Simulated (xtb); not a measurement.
# AlGeH4F (SMILES [F][AlH][GeH3]), step by step, part 2 of 2

xtb 6.7.1. Earlier steps stand in the parts before.

### Step 3. An optimisation with harmonic vibrations at GFN0-xTB (run 3)

The input, geom.xyz:

```xyz
7
AlFGeH4
F     -1.49401000    -1.90824800     1.01175700
Al    -0.30530400    -1.44410700    -0.07235300
Ge     0.44053900     0.82120100     0.04006900
H     -0.38682400    -2.29598800    -1.35539600
H      0.03339500     1.80222600    -1.06063700
H     -0.08591300     1.65288300     1.21370900
H      1.89930500     1.28434600     0.17712600
```

Command:

```bash
$ xtb geom.xyz --gfn 0 --ohess tight --parallel 1 | tee xtb.out
```

What it wrote (excerpt; [...] marks lines left out):

```text
* xtb version 6.7.1
[...]
          :  # basis functions                  32          :
[...]
          :  # electrons                        18          :
[...]
 Zeroth order Hamiltonian       ...        0 min,  0.000 sec ( 12.062%)
[...]
   *** GEOMETRY OPTIMIZATION CONVERGED AFTER 11 ITERATIONS ***
[...]
         ::                     SUMMARY                     ::
         :::::::::::::::::::::::::::::::::::::::::::::::::::::
         :: total energy              -9.596652405551 Eh    ::
         :: gradient norm              0.000284831411 Eh/a0 ::
         :: HOMO-LUMO gap              4.625162011949 eV    ::
         ::.................................................::
         :: H0 energy                 -9.527229806947 Eh    ::
         :: repulsion energy           0.052100924541 Eh    ::
         :: electrostat energy        -0.120450335236 Eh    ::
         :: -> Gsolv                   0.000000000000 Eh    ::
         ::    -> Gsasa                0.000000000000 Eh    ::
         ::    -> Gshift               0.000000000000 Eh    ::
         :: dispersion energy         -0.001073187909 Eh    ::
         :: short-range corr.          0.000000000000 Eh    ::
         :: add. restraining           0.000000000000 Eh    ::
         :: total charge               0.000000000000 e     ::
         :::::::::::::::::::::::::::::::::::::::::::::::::::::
[...]
         9        2.0000           -0.4340941             -11.8123 (HOMO)
        10                         -0.2641226              -7.1871 (LUMO)
[...]
     #   Z          covCN         q      C6AA      α(0)
     1   9 F        0.672    -0.289    12.264     4.036
     2  13 Al       2.461     0.251   145.068    23.741
     3  32 Ge       3.698     0.532   176.112    23.672
     4   1 H        0.885    -0.075     4.768     3.418
     5   1 H        0.931    -0.142     7.307     4.227
     6   1 H        0.931    -0.135     6.949     4.122
     7   1 H        0.931    -0.142     7.281     4.219
[...]
          | TOTAL ENERGY               -9.596652405551 Eh   |
          | TOTAL ENTHALPY             -9.559079303138 Eh   |
          | TOTAL FREE ENERGY          -9.598337488166 Eh   |
          | GRADIENT NORM               0.000284831411 Eh/α |
[...]
```

Standard error:

```text
normal termination of xtb
```

Run time: 0.095 s. Hardware: 1 thread of Intel Xeon 6975P-C (Granite Rapids), shared host.

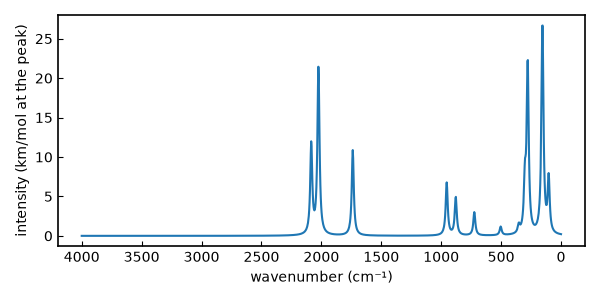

Harmonic infrared spectrum, unscaled, lines broadened by 10 cm⁻¹.

### Step 4. An optimisation with harmonic vibrations at GFN0-xTB (run 4)

The input, geom.xyz:

```xyz
7
AlFGeH4
F     -2.00200    -1.48780     0.71650
Al    -0.49150    -1.32710     0.06660
Ge     0.42820     0.96030    -0.06510
H      0.20400    -2.65990    -0.42260
H      0.09570     1.59920    -1.42800
H     -0.13640     1.88700     1.02480
H      1.96330     0.96020     0.06230
```

Command:

```bash
$ xtb geom.xyz --ohess tight --gfn 0 -c 0 > geom.out
```

What it wrote (excerpt; [...] marks lines left out):

```text
* xtb version 6.7.1
[...]
          :  # basis functions                  32          :
[...]
          :  # electrons                        18          :
[...]
 Zeroth order Hamiltonian       ...        0 min,  0.000 sec ( 10.959%)
[...]
   *** GEOMETRY OPTIMIZATION CONVERGED AFTER 10 ITERATIONS ***
[...]
         ::                     SUMMARY                     ::
         :::::::::::::::::::::::::::::::::::::::::::::::::::::
         :: total energy              -9.596625070990 Eh    ::
         :: gradient norm              0.000218753822 Eh/a0 ::
         :: HOMO-LUMO gap              4.612507252921 eV    ::
         ::.................................................::
         :: H0 energy                 -9.527079645455 Eh    ::
         :: repulsion energy           0.051971083969 Eh    ::
         :: electrostat energy        -0.120442980583 Eh    ::
         :: -> Gsolv                   0.000000000000 Eh    ::
         ::    -> Gsasa                0.000000000000 Eh    ::
         ::    -> Gshift               0.000000000000 Eh    ::
         :: dispersion energy         -0.001073528920 Eh    ::
         :: short-range corr.          0.000000000000 Eh    ::
         :: add. restraining           0.000000000000 Eh    ::
         :: total charge               0.000000000000 e     ::
         :::::::::::::::::::::::::::::::::::::::::::::::::::::
[...]
         9        2.0000           -0.4341257             -11.8132 (HOMO)
        10                         -0.2646191              -7.2007 (LUMO)
[...]
     #   Z          covCN         q      C6AA      α(0)
     1   9 F        0.672    -0.289    12.265     4.036
     2  13 Al       2.461     0.251   145.074    23.742
     3  32 Ge       3.698     0.532   176.116    23.673
     4   1 H        0.885    -0.075     4.771     3.419
     5   1 H        0.931    -0.140     7.208     4.198
     6   1 H        0.931    -0.135     6.971     4.128
     7   1 H        0.931    -0.143     7.342     4.237
[...]
          | TOTAL ENERGY               -9.596625070990 Eh   |
          | TOTAL ENTHALPY             -9.559062533145 Eh   |
          | TOTAL FREE ENERGY          -9.598233582484 Eh   |
          | GRADIENT NORM               0.000218753822 Eh/α |
[...]
```

Standard error:

```text
normal termination of xtb
```

Run time: 0.087 s. Hardware: 1 thread of Intel Xeon 6975P-C (Granite Rapids), shared host.

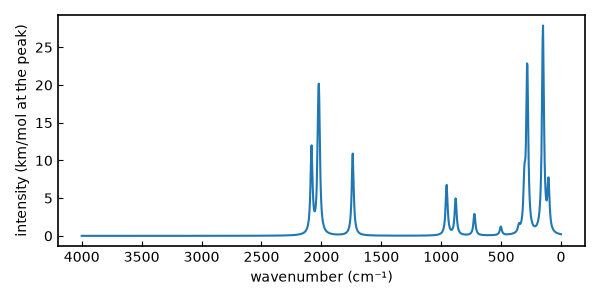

Harmonic infrared spectrum, unscaled, lines broadened by 10 cm⁻¹.

### Step 5. What came out

The summary covers parts 1 to 2.

| quantity | value |
| --- | --- |
| run 1, GFN0-xTB: total energy at the end | -9.59581 Eh |
| run 1, GFN0-xTB: dipole moment | 3.04 D |
| run 1, GFN0-xTB: HOMO energy | -11.81 eV |
| run 1, GFN0-xTB: LUMO energy | -7.32 eV |
| run 1, GFN0-xTB: HOMO–LUMO gap | 4.48 eV |
| run 1, GFN0-xTB: dispersion energy | -2.83 kJ/mol |
| run 1, GFN0-xTB: mean polarisability (D4 model) | 67.4 bohr³ |
| run 3, GFN0-xTB: total energy at the end | -9.59665 Eh |
| run 3, GFN0-xTB: dipole moment | 1.68 D |
| run 3, GFN0-xTB: LUMO energy | -7.19 eV |
| run 3, GFN0-xTB: HOMO–LUMO gap | 4.63 eV |
| run 3, GFN0-xTB: dispersion energy | -2.82 kJ/mol |
| run 3, GFN0-xTB: lowest harmonic wavenumber | 11 cm⁻¹ |
| run 3, GFN0-xTB: highest harmonic wavenumber | 2084 cm⁻¹ |
| run 3, GFN0-xTB: zero-point energy | 78.3 kJ/mol |
| run 4, GFN0-xTB: total energy at the end | -9.59663 Eh |
| run 4, GFN0-xTB: dipole moment | 1.73 D |
| run 4, GFN0-xTB: LUMO energy | -7.20 eV |
| run 4, GFN0-xTB: HOMO–LUMO gap | 4.61 eV |
| run 4, GFN0-xTB: lowest harmonic wavenumber | 13 cm⁻¹ |
| run 4, GFN0-xTB: highest harmonic wavenumber | 2082 cm⁻¹ |

In words: All 15 modes (run 3, GFN0-xTB) are real, though the softest (11 cm⁻¹) is within numerical noise. All 15 modes (run 4, GFN0-xTB) are real, though the softest (13 cm⁻¹) is within numerical noise.
